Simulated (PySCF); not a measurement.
# MnH₃⁻: structure of the quartet

The task is one start of a wider search on MnH₃⁻: the quartet, from a T-shaped start. It is relaxed, tested by its Hessian and followed downhill if it is a saddle.

Method: PBE0, basis Mn def2-TZVPD, H def2-TZVPD, no relativity, density fitting; program: PySCF 2.14.0.

**1. Starting geometry**

4 atoms, charge -1, spin multiplicity 4.

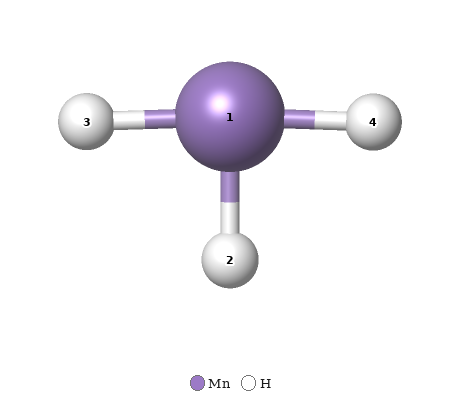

Start geometry, drawn with manganese light purple, hydrogen white; atoms are numbered from 1 in the order of the file.

```xyz
4
charge -1 multiplicity 4
Mn    0.0000    0.0000   -0.0281
H     0.0000    0.0000    1.4819
H     1.5091    0.0000    0.0246
H    -1.5091    0.0000    0.0246
```

**2. T-shaped start, quartet: relaxation**

The steps below are one call of a driver around PySCF. For each, scf.py gives the equivalent set-up of the SCF; relaxations use the driver's own optimiser. Before each start the driver seeks the lowest SCF state from one or more starting densities and follows internal instabilities, so scf.py alone need not reach the same state.

The program finds C2v symmetry in the start, which this walk keeps. The walk stops when the largest gradient is under 0.0003 Eh/bohr and the energy has settled too.

The input, scf.py:

```python
from pyscf import gto, scf, dft
mol = gto.M(atom='''
Mn     0.000000     0.000000    -0.028088
H      0.000000     0.000000     1.481912
H      1.509100    -0.000000     0.024612
H     -1.509100     0.000000     0.024612''',
    basis={'Mn': 'def2-TZVPD', 'H': 'def2-TZVPD'},
    charge=-1, spin=3)
mf = dft.UKS(mol, xc='PBE0')
mf.grids.atom_grid = (50, 194)
aux = {'Mn': 'def2-universal-JKFIT', 'H': 'def2-universal-JKFIT'}
mf = mf.density_fit(auxbasis=aux)
mf.kernel()
```

Steps of the walk:

```tsv
step	energy (Eh)	change (kJ/mol)	largest symmetric gradient (Eh/bohr)
0	-1152.494054	0.00	0.04350
1	-1152.503149	-23.88	0.02440
2	-1152.508564	-38.10	0.00675
3	-1152.509125	-39.57	0.00253
4	-1152.509208	-39.79	0.00163
5	-1152.509283	-39.98	0.00257
6	-1152.509395	-40.28	0.00316
7	-1152.509481	-40.50	0.00270
8	-1152.509521	-40.61	0.00161
9	-1152.509529	-40.63	0.00086
10	-1152.509532	-40.64	0.00039
11	-1152.509533	-40.64	0.00016
```

The walk needed 10 s of wall time on 4 threads, shared host.

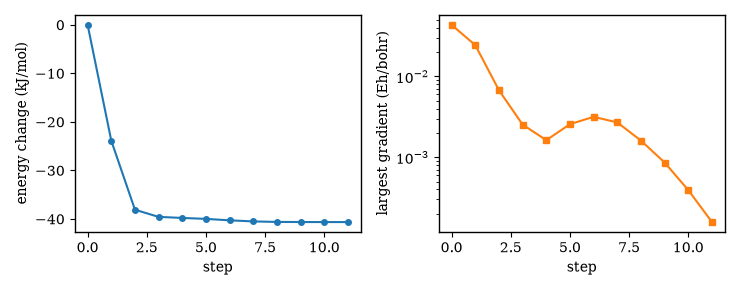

Energy and largest gradient along the walk.

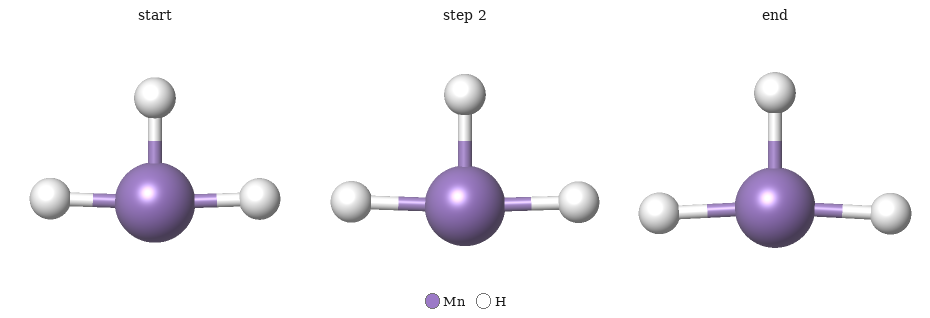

Start and end of the relaxation, with a step between.

End point (C2v, 11 steps, 40.6 kJ/mol gained): Mn–H 1.659 Å, Mn–H 1.670 Å (×2); H–Mn–H 93.0° (×2), H–Mn–H 174.1°.

**3. Is it a minimum? Harmonic modes**

On the finer grid the gradient is checked again; gradients at displacements of ±0.01 bohr then give force constants and infrared intensities.

scf.py, as its differences from that of step 2:

```diff
@@ -3,4 +3,4 @@
-Mn     0.000000     0.000000    -0.028088
-H      0.000000     0.000000     1.481912
-H      1.509100    -0.000000     0.024612
-H     -1.509100     0.000000     0.024612''',
+Mn     0.000000     0.000000    -0.025785
+H      0.000000     0.000000     1.633357
+H      1.667903    -0.000000    -0.112113
+H     -1.667903     0.000000    -0.112113''',
@@ -10 +10 @@
-mf.grids.atom_grid = (50, 194)
+mf.grids.atom_grid = (75, 302)
```

The driver hands on the density of the step before, so the log starts near convergence.

SCF at the final geometry:

```text
init E= -1152.50958645
[... the frontier-level lines of each cycle are left out ...]
cycle= 1 E= -1152.50958643279  delta_E= 1.72e-08  |g|= 0.000258  |ddm|= 0.000288
cycle= 2 E= -1152.50958627647  delta_E= 1.56e-07  |g|= 0.000777  |ddm|= 0.000811
cycle= 3 E= -1152.50958645218  delta_E= -1.76e-07  |g|= 1.29e-06  |ddm|= 0.000614
cycle= 4 E= -1152.50958645218  delta_E= -7.05e-12  |g|= 1.23e-06  |ddm|= 9.48e-06
Extra cycle  E= -1152.50958645219  delta_E= -4.09e-12  |g|= 2.97e-06  |ddm|= 3.07e-06
converged SCF energy = -1152.50958645219  <S^2> = 4.6548708  2S+1 = 4.4293886
```

The whole step took 18 s.

Geometry: C2v; Mn–H 1.659 Å, Mn–H 1.670 Å (×2); H–Mn–H 93.0° (×2), H–Mn–H 174.1°.

Harmonic modes (main isotopes):

```
symmetry  ω (cm⁻¹)  IR (km/mol)     type
      b2       304          5.9     bend
      a1       391         33.0     bend
      b1       507         72.3     bend
      b2      1452          863  stretch
      a1      1480          697  stretch
      a1      1631         20.9  stretch
```

No imaginary mode, so this is a minimum.

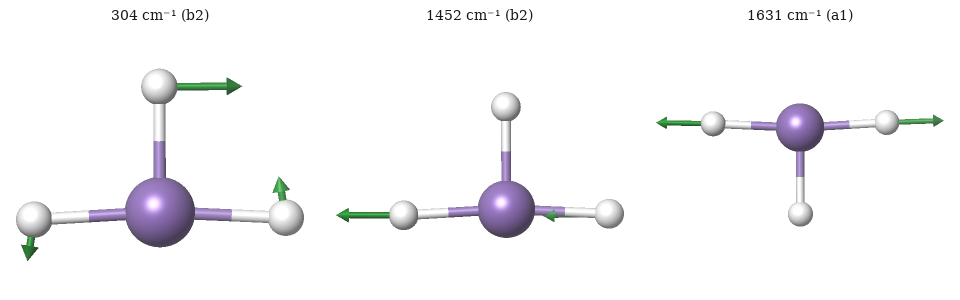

Displacements of 3 of the modes, as arrows (one member where a mode is degenerate).

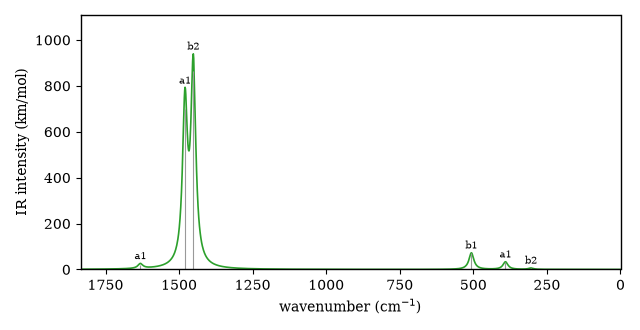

The harmonic infrared spectrum (widths in cm⁻¹). Lines are broadened to a width of 20 cm⁻¹ (Lorentzian).

Constants and moments:

```yaml
Dipole_moment_about_the_centre_of_mass: 0.55 D
Highest_occupied_level: 0.93 eV
Lowest_empty_level: 2.60 eV
Rotational_constants: 6.129, 3.006, 2.017 cm⁻¹
Zero-point_energy: 34.5 kJ/mol
Principal_polarisabilities: 86.6, 130.0, 138.0 bohr³
Principal_traceless_quadrupole_moments_about_the_centre_of_mass: -7.56, -2.91, 10.46 D Å
Entropy_at_298.15_K_and_1_bar_electronic_part_spin_only: 246.8 J/(mol K)
Heat_capacity_Cp_at_298.15_K: 52.5 J/(mol K)
Enthalpy_at_298.15_K_above_0_K: 12.45 kJ/mol
Rotational_symmetry_number: 2
Spin_squared_⟨S²⟩: 4.655
```

Populations by atom (charges in e):

```csv
atom,Mulliken,Löwdin,polar tensor,spin (Mulliken),Mayer order to Mn1
Mn1,-0.89,-0.24,-0.14,3.47,–
H2,-0.07,-0.22,-0.32,-0.29,0.91
"H3,4",-0.02,-0.27,-0.27,-0.09,0.78
```

Mulliken populations on Mn1: s 7.40, p 13.07, d 5.42, f 0.00.

**4. What came out**

| quantity | value |
| --- | --- |
| minimum | broken-symmetry (Ms = 3/2), C2v |
| geometry | Mn–H 1.659 Å, Mn–H 1.670 Å (×2); H–Mn–H 93.0° (×2), H–Mn–H 174.1° |
| wavenumbers (cm⁻¹) | 304 (b2), 391 (a1), 507 (b1), 1452 (b2), 1480 (a1), 1631 (a1) |
| dipole moment (centre of mass) | 0.55 D |
| highest occupied, lowest empty level (either spin) | 0.93, 2.60 eV |
| polar-tensor charge of Mn1 | -0.14 e |
| zero-point energy | 34.5 kJ/mol |
| entropy at 298.15 K | 246.8 J/(mol K) |
| ⟨S²⟩ | 4.655 |

**Reading.** The molecule stays C2v, as typed, and the end point is a minimum. The determinant is spin-contaminated (⟨S²⟩ = 4.65 against 3.75), so it is no pure spin state. The strongest infrared band lies at 1452 cm⁻¹ (b2, stretch). Only this shape and spin were tried, so other structures or states may lie lower. The determinant is spin-contaminated (⟨S²⟩ = 4.65, pure value 3.75). The highest occupied level lies above zero: either self-interaction error lifts it or the extra electron is not bound, and the basis holds it in place. Open d and f shells are described by one determinant, and the ground state may have another occupation or spin.

The search up to here took 35 s.
